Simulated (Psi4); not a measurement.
# C2H7Si (SMILES C[SiH]C) at UHF/3-21G

Aim: the energy change on altering one bond length of C2H7Si at UHF/3-21G, from 2 runs. 

The calculation is run with Psi4 1.11.

1 further run of the same task is left out (set aside as unsound or not needed).

**1. The molecule**

The species is C2H7Si (10 atoms), meant as a doublet with charge 0. As SMILES, `C[SiH]C`. The coordinates come from a PBE0-D4/def2-TZVP relaxation.

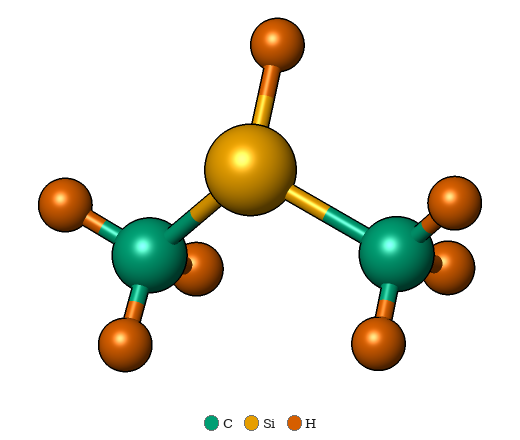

The structure, seen from a chosen angle (carbon teal, silicon amber, hydrogen orange).

**2. Energy and forces at UHF/3-21G**

Input file calc.py:

```python
import psi4

psi4.set_memory(1600000000)
psi4.set_num_threads(1)
psi4.core.set_output_file('psi4.out', False)

mol = psi4.geometry("""
0 2
C     -1.065300     0.729000    -0.876200
Si     0.579500     0.676400     0.026300
C      0.745000    -0.863300     1.086800
H     -1.173700    -0.143700    -1.529000
H     -1.145400     1.625300    -1.494500
H     -1.899100     0.727900    -0.170400
H      1.707100     0.752000    -0.952200
H     -0.043500    -0.905000     1.841800
H      1.708100    -0.884600     1.600600
H      0.670300    -1.765000     0.469600
units angstrom
symmetry c1
""")

options = {'basis': '3-21G', 'reference': 'uhf', 'puream': True, 'e_convergence': 1e-09, 'd_convergence': 1e-08, 'scf_type': 'pk', 'maxiter': 100}
psi4.set_options(options)

e_tot, wfn = psi4.gradient("scf", return_wfn=True)
psi4.oeprop(wfn, "QUADRUPOLE", "DIPOLE", "LOWDIN_CHARGES")
print('gradient / Eh bohr^-1')
print(e_tot.np.round(6))
print(f'energy = {wfn.energy():.10f} Eh')
for k, v in sorted(psi4.core.scalar_variables().items()):
    print(f'{k:45s} {v:18.10f}')
```

The run is started by

```bash
$ python calc.py
```

psi4.out:

```text
[...]
  Running in c1 symmetry.
[...]
  Nuclear repulsion =  105.428084828156145
[...]
  Multiplicity = 2
[...]
  Nalpha       = 17
  Nbeta        = 16
[...]
    Number of basis functions: 45
[...]
   @UHF iter   1:  -366.68408979559808   -7.83467e-01   7.29875e-03 ADIIS/DIIS
[...]
   @UHF iter  14:  -366.75364328252670   -3.97904e-13   4.53258e-09 DIIS
[...]
   @S^2 Observed:                7.529028558E-01
[...]
    Orbital Energies [Eh]
    ---------------------
    Alpha Occupied:
       1A    -68.287731     2A    -11.149840     3A    -11.149828
       4A     -6.096068     5A     -4.197913     6A     -4.189276
       7A     -4.188798     8A     -0.963811     9A     -0.930243
      10A     -0.668976    11A     -0.570481    12A     -0.567544
      13A     -0.548463    14A     -0.546692    15A     -0.447114
      16A     -0.439027    17A     -0.299699
    Alpha Virtual:
      18A      0.192878    19A      0.215407    20A      0.267049
      21A      0.303040    22A      0.319120    23A      0.341141
      24A      0.341825    25A      0.352490    26A      0.360611
[...]
  @UHF Final Energy:  -366.75364328252670
   => Energetics <=
    Nuclear Repulsion Energy =            105.4280848281561447
    One-Electron Energy =                -714.3231668673488457
    Two-Electron Energy =                 242.1414387566660480
    Total Energy =                       -366.7536432825266957
  UHF NO Occupations:
  HONO-2 :   15  A 1.9997061
  HONO-1 :   16  A 1.9992840
[...]
  -Total Gradient:
     Atom            X                  Y                   Z
    ------   -----------------  -----------------  -----------------
       1        0.018512553929    -0.000621431981     0.010569422269
       2       -0.013437067261    -0.013774048001     0.001200619435
       3       -0.002142218440     0.017593354441    -0.011868825112
       4        0.000575246621    -0.004551513469    -0.002729849022
       5        0.000509302761     0.004286055838    -0.002489095803
       6       -0.003266157240    -0.000113310663     0.003841164578
       7       -0.000800624060    -0.000428258804     0.000393462979
       8       -0.003970769532     0.000483235599     0.003131409783
       9        0.004533223842     0.000727615714     0.001889274278
      10       -0.000513490619    -0.003601698675    -0.003937583385
[...]
 Multipole Moments:
 ------------------------------------------------------------------------------------
     Multipole            Electronic (a.u.)      Nuclear  (a.u.)        Total (a.u.)
 ------------------------------------------------------------------------------------
 L = 1.  Multiply by 2.5417464519 to convert [e a0] to [Debye]
 Dipole X            :          1.3150431           -1.5123189           -0.1972758
 Dipole Y            :          2.3068272           -2.4054871           -0.0986600
 Dipole Z            :          0.6583539           -0.5565108            0.1018431
 Magnitude           :                                                    0.2429477
 L = 2.  Multiply by 1.3450342976 to convert [e a0^2] to [Debye ang]
 Quadrupole XX       :       -116.4048014           94.0723442          -22.3324572
 Quadrupole XY       :         31.6221963          -31.8446475           -0.2224512
[...]
```

The script printed:

```text
gradient / Eh bohr^-1
[[ 0.018513 -0.000621  0.010569]
 [-0.013437 -0.013774  0.001201]
 [-0.002142  0.017593 -0.011869]
 [ 0.000575 -0.004552 -0.00273 ]
 [ 0.000509  0.004286 -0.002489]
 [-0.003266 -0.000113  0.003841]
 [-0.000801 -0.000428  0.000393]
 [-0.003971  0.000483  0.003131]
 [ 0.004533  0.000728  0.001889]
 [-0.000513 -0.003602 -0.003938]]
energy = -366.7536432825 Eh
CURRENT ENERGY                                   -366.7536432825
CURRENT REFERENCE ENERGY                         -366.7536432825
DD SOLVATION ENERGY                                 0.0000000000
HF KINETIC ENERGY                                 366.3034299492
HF POTENTIAL ENERGY                              -733.0570732317
HF TOTAL ENERGY                                  -366.7536432825
HF VIRIAL RATIO                                     2.0012290721
NUCLEAR REPULSION ENERGY                          105.4280848282
ONE-ELECTRON ENERGY                              -714.3231668673
PCM POLARIZATION ENERGY                             0.0000000000
PE ENERGY                                           0.0000000000
SCF ITERATION ENERGY                             -366.7536432825
SCF ITERATIONS                                     14.0000000000
SCF TOTAL ENERGY                                 -366.7536432825
TWO-ELECTRON ENERGY                               242.1414387567
```

It took 1.4 s on 1 thread of AMD EPYC 9R45 (Zen 5), shared host; peak memory 0.18 GiB.

**3. The distorted shape**

Input file input.inp:

```
memory 1600 MB

molecule {
  0 2
  C     -1.546863     0.739650    -1.133107
  Si     0.097937     0.687050    -0.230607
  C      0.263437    -0.852650     0.829893
  H     -1.655263    -0.133050    -1.785907
  H     -1.626963     1.635950    -1.751407
  H     -2.380663     0.738550    -0.427307
  H      1.225537     0.762650    -1.209107
  H     -0.525063    -0.894350     1.584893
  H      1.708100    -0.884600     1.600600
  H      0.188737    -1.754350     0.212693
  symmetry c1
  no_reorient
  no_com
}

set {
  reference     uhf
  puream        true
  e_convergence 1e-09
  d_convergence 1e-08
  scf_type      pk
  maxiter       100
}

E, wfn = gradient('hf/3-21G', return_wfn=True)
oeprop(wfn, 'LOWDIN_CHARGES', 'DIPOLE', 'MULLIKEN_CHARGES', title='HF')
print_variables()
```

The run is started by

```bash
$ psi4 -n 1 input.inp input.out
```

input.out, shortened:

```text
[...]
  Running in c1 symmetry.
[...]
  Nuclear repulsion =  103.775394697532178
[...]
  Multiplicity = 2
[...]
  Nalpha       = 17
  Nbeta        = 16
[...]
    Number of basis functions: 45
[...]
   @UHF iter   1:  -366.59003302798584   -9.62465e-01   7.25258e-03 DIIS/ADIIS
[...]
   @UHF iter  20:  -366.66971872862013   -2.55795e-12   5.66528e-09 DIIS
[...]
   @S^2 Observed:                7.582800144E-01
[...]
  @UHF Final Energy:  -366.66971872862013
   => Energetics <=
    Nuclear Repulsion Energy =            103.7753946975321782
    One-Electron Energy =                -710.8835724006821692
    Two-Electron Energy =                 240.4384589745298513
    Total Energy =                       -366.6697187286201256
  UHF NO Occupations:
  HONO-2 :   15  A 1.9992379
  HONO-1 :   16  A 1.9974829
[...]
  -Total Gradient:
     Atom            X                  Y                   Z
    ------   -----------------  -----------------  -----------------
       1        0.019408440873     0.002030151099     0.009443131089
       2       -0.022726047901    -0.017208943954    -0.000884427413
       3       -0.062517305859     0.018263398383    -0.043494652272
       4        0.000971481436    -0.004713368430    -0.002449210141
       5       -0.000317624458     0.004118641057    -0.002846750147
       6       -0.002957967311    -0.000253784124     0.004122278940
       7        0.000183225868    -0.000340148012     0.000063271692
       8       -0.013020945921     0.001259844782    -0.002784999197
       9        0.091387501143    -0.001050116654     0.048089262691
      10       -0.010410757870    -0.002105674148    -0.009257905243
[...]
 Multipole Moments:
[...]
  Mulliken Charges: (a.u.)
   Center  Symbol    Alpha    Beta     Spin     Total
       1     C     3.50934  3.55569 -0.04636 -1.06503
       2    SI     7.02300  5.96356  1.05944  1.01343
       3     C     3.38060  3.52469 -0.14409 -0.90529
       4     H     0.40542  0.37379  0.03163  0.22078
       5     H     0.38612  0.38640 -0.00028  0.22748
       6     H     0.39091  0.38997  0.00094  0.21911
       7     H     0.58689  0.61521 -0.02832 -0.20210
       8     H     0.39464  0.38699  0.00765  0.21837
       9     H     0.51559  0.43226  0.08333  0.05215
      10     H     0.40747  0.37143  0.03604  0.22110
[...]
```

Run time: 1.3 s. Hardware: 1 thread of AMD EPYC 9R45 (Zen 5), shared host; peak memory 0.18 GiB.

**4. Outcome**

Level: UHF/3-21G.

```
                                                         quantity          value
                                        first shape: total energy  -366.75364 Eh
                                       first shape: dipole moment         0.62 D
                  first shape: HOMO energy (highest over α and β)       -8.16 eV
                   first shape: LUMO energy (lowest over α and β)        1.96 eV
                                                first shape: ⟨S²⟩          0.753
                            first shape: largest force on an atom     1.097 eV/Å
                                    distorted shape: total energy  -366.66972 Eh
                                   distorted shape: dipole moment         1.04 D
              distorted shape: HOMO energy (highest over α and β)       -8.23 eV
               distorted shape: LUMO energy (lowest over α and β)        1.91 eV
                                            distorted shape: ⟨S²⟩          0.758
                        distorted shape: largest force on an atom     5.311 eV/Å
energy change with the C3–H9 bond stretched from 1.092 to 1.638 Å       2.284 eV
```

With the C3–H9 bond stretched from 1.092 to 1.638 Å the energy rises by 2.28 eV (220 kJ/mol). The first shape isn't relaxed at this level, so the change isn't measured from a minimum. The largest force (first shape) is 1.10 eV/Å: the shape isn't a stationary point for this species at this level.
